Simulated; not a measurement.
**C₂H₃ClSi: geometry optimisation**

The task: find the minimum of C₂H₃ClSi nearest to the start.

The runs use an electronic-structure code; RKS PBE-D4/def2-SVP.

**1. Starting geometry**

SMILES `ClC1=C[SiH2]1`, 7 atoms, charge 0, spin multiplicity 1.

Atoms are counted from 1 here; the program's logs count them from 0.

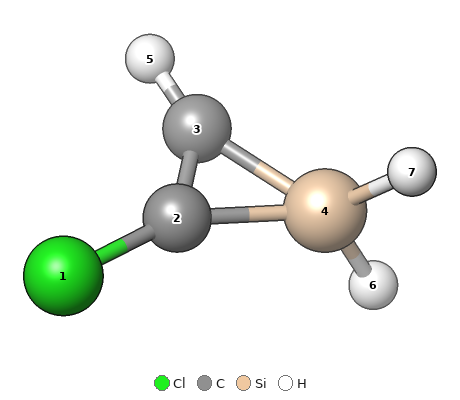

Start geometry, drawn with chlorine green, carbon grey, silicon light orange, hydrogen white; atoms are numbered from 1 in the order of the file.

As a file:

```mol
C2H3ClSi
  3D, bonds by distance, orders not assigned

  7  7  0  0  0  0  0  0  0  0999 V2000
   -1.2461   -2.2755    0.4888 Cl  0  0
   -0.3856   -0.8165    0.1971 C   0  0
    0.8507   -0.3502    0.4433 C   0  0
   -0.1963    0.8966   -0.4352 Si  0  0
    1.7797   -0.7031    0.9152 H   0  0
   -0.7874    2.0709    0.2894 H   0  0
   -0.0151    1.1780   -1.8985 H   0  0
  1  2  8  0
  2  3  8  0
  2  4  8  0
  3  4  8  0
  3  5  8  0
  4  6  8  0
  4  7  8  0
M  END
```

**2. Relaxation**

File input.yaml:

```yaml
crystal:
  periodic: [false, false, false]
  atoms:
    - { symbol: Cl, position_ang: [-1.246056, -2.275544, 0.488766] }
    - { symbol: C, position_ang: [-0.38559, -0.816525, 0.197108] }
    - { symbol: C, position_ang: [0.850709, -0.350228, 0.443251] }
    - { symbol: Si, position_ang: [-0.196299, 0.896604, -0.435205] }
    - { symbol: H, position_ang: [1.779718, -0.703142, 0.915233] }
    - { symbol: H, position_ang: [-0.787424, 2.070857, 0.28936] }
    - { symbol: H, position_ang: [-0.015057, 1.177977, -1.898513] }
basis:
  gaussian: { orbitals: def2-SVP }
hamiltonian:
  xc: pbe
  dispersion: d4
output:
  forces: true
relax:
  f_tol: 0.003
  max_steps: 120
```

Command:

```console
dft run input.yaml --threads 1 --pin off --max-ram 2560MiB --backend cpu --events-out ev --progress --plain --runs-dir out
```

The log of the run:

```text
Warning: RAYON_NUM_THREADS=1 ignored (pool sized by the plan → 1); use --threads N
The last accepted step is kept in <dir> (removed where the run ends without a failure and the disk answers)
Engine: dft, aarch64-unknown-linux-gnu
Functional definition: PBE
  parameter kappa = 0.804
  parameter beta = 0.06672455060314922
  exchange = pbe_x(kappa = kappa, mu = beta*pi^2/3)
  correlation = pbe_c(beta = beta)
881 factors; their error is unknown
mean field evaluation 1: about -22491.6439 eV, gradient 5.9e1 eV
mean field evaluation 2: about -22461.3699 eV, gradient 1.1e2 eV
mean field evaluation 4: about -22500.8760 eV, gradient 7.5e0 eV
mean field evaluation 8: about -22501.0841 eV, gradient 1.4e-1 eV
mean field evaluation 16: about -22501.0227 eV, gradient 3.5e-4 eV
mean field -22501.02273819 eV, -826.8973338876 hartree, gradient 5.5e-5 eV, S^2 0.000000; 0 other end points of the search recorded, 0 dependent functions left out
the calculation of the forces begins
reference -22501.02276909 eV, -826.8973350231 hartree; 23, 23 occupied and 56, 56 virtual orbitals, 881 factors
relax step   1: F+E_penalty+E_count = -22501.18563590 eV  Δ(F+E_penalty+E_count) = +0.000e0 eV  max|allowed force component| = 1.793e-2 eV/Å  Δτ_max = 0.0000 Å  (27 SCF iters, accepted)
these checks for a lower state are left out or cut short: starts, cluster_reference, orbital_swaps, neighbouring_geometries, increment
881 factors; their error is unknown
mean field -22501.02275390 eV, -826.8973344649 hartree, gradient 3.6e-5 eV, S^2 0.000000; 0 other end points of the search recorded, 0 dependent functions left out
the calculation of the forces begins
reference -22501.02278480 eV, -826.8973356003 hartree; 23, 23 occupied and 56, 56 virtual orbitals, 881 factors
relax step   2: F+E_penalty+E_count = -22501.18564735 eV  Δ(F+E_penalty+E_count) = -1.145e-5 eV  max|allowed force component| = 1.160e-2 eV/Å  Δτ_max = 0.0006 Å  (19 SCF iters, accepted)
these checks for a lower state are left out or cut short: starts, cluster_reference, orbital_swaps, neighbouring_geometries, increment
881 factors; their error is unknown
mean field -22501.02276802 eV, -826.8973349839 hartree, gradient 7.6e-5 eV, S^2 0.000000; 0 other end points of the search recorded, 0 dependent functions left out
the calculation of the forces begins
reference -22501.02279892 eV, -826.8973361193 hartree; 23, 23 occupied and 56, 56 virtual orbitals, 881 factors
relax step   3: F+E_penalty+E_count = -22501.18565549 eV  Δ(F+E_penalty+E_count) = -8.131e-6 eV  max|allowed force component| = 1.263e-3 eV/Å  Δτ_max = 0.0017 Å  (19 SCF iters, accepted)
881 factors; their error is unknown
mean field evaluation 32: about -22500.8762 eV, gradient 7.5e0 eV
mean field -22501.02276802 eV, -826.8973349839 hartree, gradient 7.6e-5 eV, S^2 0.000000; 1 other end points of the search recorded, 0 dependent functions left out
the calculation of the forces begins
reference -22501.02279892 eV, -826.8973361193 hartree; 23, 23 occupied and 56, 56 virtual orbitals, 881 factors
Total energy: -22501.18568638 eV, -826.9033221231 hartree
Atom 0 at    -1.248032    -2.275000     0.487850 Å, force     0.000884     0.000695     0.000031 eV/Å
Atom 1 at    -0.384716    -0.816696     0.197484 Å, force    -0.001263    -0.000724    -0.000162 eV/Å
Atom 2 at     0.851372    -0.350323     0.443520 Å, force    -0.000270    -0.000340     0.000053 eV/Å
Atom 3 at    -0.196776     0.896288    -0.435245 Å, force    -0.000323    -0.000482     0.000088 eV/Å
Atom 4 at     1.780902    -0.702003     0.915188 Å, force     0.000116     0.000581    -0.000199 eV/Å
Atom 5 at    -0.787583     2.070332     0.289604 Å, force     0.000606    -0.000068    -0.000406 eV/Å
Atom 6 at    -0.015166     1.177402    -1.898402 Å, force     0.000250     0.000339     0.000595 eV/Å
Dipole moment:     0.134669     0.159517    -0.017559 e Å
```

Run time: 8.1 s. Hardware: 1 thread of Arm Neoverse V1, shared host; peak memory 0.14 GiB.

Step by step:

```csv
step,energy from step 1 (eV),largest force component (eV/Å)
1,0.0000,0.0179
2,0.0000,0.0116
3,0.0000,0.0013
```

Bond lengths before and after, largest changes first:

```csv
bond,before (Å),after (Å),change (Å)
C3–Si4,1.850,1.851,+0.001
Cl1–C2,1.719,1.719,+0.001
C2–C3,1.344,1.344,-0.000
Si4–H6,1.501,1.501,-0.000
Si4–H7,1.501,1.501,-0.000
C2–Si4,1.836,1.836,-0.000
C3–H5,1.100,1.100,-0.000
```

**3. Summary of results**

```
             quantity      value
        energy gained  0.0000 eV
root mean square move    0.001 Å
        dipole moment     1.01 D
```

What this shows: Bond lengths: Cl1–C2 1.719 Å, C2–C3 1.344 Å, C2–Si4 1.836 Å, C3–Si4 1.851 Å, C3–H5 1.100 Å, Si4–H6 1.501 Å, Si4–H7 1.501 Å. Angles: Cl1–C2–C3 136.5°, Cl1–C2–Si4 154.3°, C3–C2–Si4 69.2°, C2–C3–Si4 68.0°, C2–C3–H5 138.1°, Si4–C3–H5 153.8°, C2–Si4–C3 42.8°, C2–Si4–H6 121.5°, C2–Si4–H7 121.5°, C3–Si4–H6 121.4°, C3–Si4–H7 121.4°, H6–Si4–H7 111.8°. No frequencies were computed here.
